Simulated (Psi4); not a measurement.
# HF/jun-cc-pVTZ (density fitting, sweep point 8) run of AlBNH4F (SMILES [NH2][AlH][BH]F)

What is the vertical ionisation energy of AlBNH4F at HF/jun-cc-pVTZ (density fitting, sweep point 8)? 

The results are computed with Psi4 1.11.

## (1) The system as given

AlBNH4F: 8 atoms, total charge 0, spin state singlet. SMILES: `[NH2][AlH][BH]F`. The shape is that of a PBE0-D4/def2-TZVP optimisation. This is one conformer, not always the lowest.

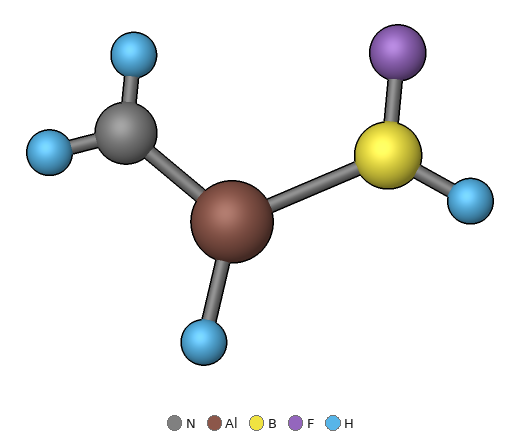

Viewed from a chosen angle; nitrogen grey, aluminium brown, boron yellow, fluorine purple, hydrogen blue.

## (2) A single-point energy at HF/jun-cc-pVTZ (density fitting, sweep point 8)

Input file job.in:

```
memory 1600 MB

molecule molecule1 {
  0 1
  N     -1.034900     1.238000     0.178100
  Al     0.358400     0.247200     0.637000
  B      0.824000    -1.438600    -0.645900
  F      0.022100    -1.693000    -1.675500
  H     -1.365500     2.050100     0.674400
  H     -1.614500     1.063500    -0.627700
  H      1.149400     0.679500     1.946200
  H      1.753200    -2.203800    -0.542400
  units angstrom
  symmetry c1
}

set basis jun-cc-pVTZ
set puream true
set scf_type df

e_tot, wfn = energy("hf", return_wfn=True)
print_variables()
```

Run with:

```bash
$ psi4 job.in job.out -n 1
```

job.out:

```text
[...]
  Running in c1 symmetry.
[...]
  Nuclear repulsion =  128.701780416363988
[...]
  Multiplicity = 1
[...]
  Nalpha       = 19
  Nbeta        = 19
[...]
    Number of basis functions: 216
[...]
   @DF-RHF iter   1:  -422.81365573733956   -1.26107e+00   2.75290e-03 DIIS/ADIIS
[...]
   @DF-RHF iter   8:  -422.96325501999098   -5.33888e-08   2.39221e-07 DIIS
[...]
    Orbital Energies [Eh]
    ---------------------
    Doubly Occupied:
       1A    -58.451998     2A    -26.300454     3A    -15.526343
       4A     -7.653902     5A     -4.869155     6A     -3.184315
       7A     -3.182524     8A     -3.181924     9A     -1.609926
      10A     -1.106937    11A     -0.779973    12A     -0.695183
      13A     -0.665884    14A     -0.638400    15A     -0.607078
      16A     -0.568437    17A     -0.464521    18A     -0.400068
      19A     -0.377367
[...]
  @DF-RHF Final Energy:  -422.96325501999098
   => Energetics <=
    Nuclear Repulsion Energy =            128.7017804163639880
    One-Electron Energy =                -842.8012676100064482
    Two-Electron Energy =                 291.1362321736515355
    Total Energy =                       -422.9632550199909815
[...]
 Multipole Moments:
 ------------------------------------------------------------------------------------
     Multipole            Electronic (a.u.)      Nuclear  (a.u.)        Total (a.u.)
 ------------------------------------------------------------------------------------
 L = 1.  Multiply by 2.5417464519 to convert [e a0] to [Debye]
 Dipole X            :          1.1932634           -1.2650672           -0.0718038
 Dipole Y            :         -4.2714478            4.5014775            0.2300297
 Dipole Z            :         -3.0432787            3.1839499            0.1406712
 Magnitude           :                                                    0.2790302
[...]
```

Run time: 4.8 s. Hardware: 1 thread of Intel Xeon at 2.60GHz (Ice Lake), shared host; peak memory 0.49 GiB.

## (3) The doublet cation at the same level

Input file job.dat:

```
memory 1600 mb

molecule geom {
  1 2
  N     -1.034900     1.238000     0.178100
  Al     0.358400     0.247200     0.637000
  B      0.824000    -1.438600    -0.645900
  F      0.022100    -1.693000    -1.675500
  H     -1.365500     2.050100     0.674400
  H     -1.614500     1.063500    -0.627700
  H      1.149400     0.679500     1.946200
  H      1.753200    -2.203800    -0.542400
  units angstrom
  symmetry c1
}

set globals {
  basis jun-cc-pVTZ
  reference uhf
  puream true
  scf_type df
  maxiter 100
}

energy_value, wavefunction = energy("hf", return_wfn=True)
```

Run with:

```bash
$ psi4 -i job.dat -o job.out -n 1
```

job.out:

```text
[...]
  Running in c1 symmetry.
[...]
  Nuclear repulsion =  128.701780416363988
[...]
  Multiplicity = 2
[...]
  Nalpha       = 19
  Nbeta        = 18
[...]
    Number of basis functions: 216
[...]
   @DF-UHF iter   1:  -422.45644118106264   -9.03856e-01   2.74449e-03 ADIIS/DIIS
[...]
   @DF-UHF iter  10:  -422.62894182915539   -2.71283e-07   5.38577e-07 DIIS
[...]
   @S^2 Observed:                7.744587049E-01
[...]
    Orbital Energies [Eh]
    ---------------------
    Alpha Occupied:
       1A    -58.721680     2A    -26.567774     3A    -15.718534
       4A     -7.974515     5A     -5.136374     6A     -3.454339
       7A     -3.449896     8A     -3.446816     9A     -1.870007
      10A     -1.293580    11A     -1.048839    12A     -0.966981
      13A     -0.916159    14A     -0.897944    15A     -0.823390
      16A     -0.802231    17A     -0.723145    18A     -0.681976
      19A     -0.583885
    Alpha Virtual:
      20A     -0.207216    21A     -0.101956    22A     -0.092325
      23A     -0.079625    24A     -0.069990    25A     -0.063370
[...]
  @DF-UHF Final Energy:  -422.62894182915539
   => Energetics <=
    Nuclear Repulsion Energy =            128.7017804163639880
    One-Electron Energy =                -833.4941196117760001
    Two-Electron Energy =                 282.1633973662566746
    Total Energy =                       -422.6289418291553943
  UHF NO Occupations:
  HONO-2 :   17  A 1.9968541
  HONO-1 :   18  A 1.9917847
  HONO-0 :   19  A 1.0000000
  LUNO+0 :   20  A 0.0082153
  LUNO+1 :   21  A 0.0031459
[...]
 Multipole Moments:
 ------------------------------------------------------------------------------------
     Multipole            Electronic (a.u.)      Nuclear  (a.u.)        Total (a.u.)
 ------------------------------------------------------------------------------------
 L = 1.  Multiply by 2.5417464519 to convert [e a0] to [Debye]
 Dipole X            :          2.1869650           -1.2650672            0.9218978
 Dipole Y            :         -4.8225533            4.5014775           -0.3210757
 Dipole Z            :         -2.6045319            3.1839499            0.5794180
 Magnitude           :                                                    1.1352138
[...]
```

It took 6 s on 1 thread of Intel Xeon at 2.60GHz (Ice Lake), shared host; peak memory 0.5 GiB.

## (4) Results

Level: HF/jun-cc-pVTZ (density fitting, sweep point 8).

| quantity | value |
| --- | --- |
| singlet AlBNH4F: total energy | -422.96326 Eh |
| singlet AlBNH4F: dipole moment | 0.71 D |
| singlet AlBNH4F: HOMO energy | -10.27 eV |
| singlet AlBNH4F: LUMO energy | 0.48 eV |
| singlet AlBNH4F: HOMO–LUMO gap | 10.75 eV |
| doublet cation: total energy | -422.62894 Eh |
| doublet cation: HOMO energy (highest over α and β) | -15.89 eV |
| doublet cation: LUMO energy (lowest over α and β) | -8.00 eV |
| doublet cation: ⟨S²⟩ | 0.774 |
| vertical ionisation energy (to the doublet cation) | 9.097 eV |

In words: Removing an electron at fixed nuclei costs 9.10 eV (210 kcal/mol). The negative HOMO energy of the first species, 10.27 eV, lies 1.17 eV above that difference.
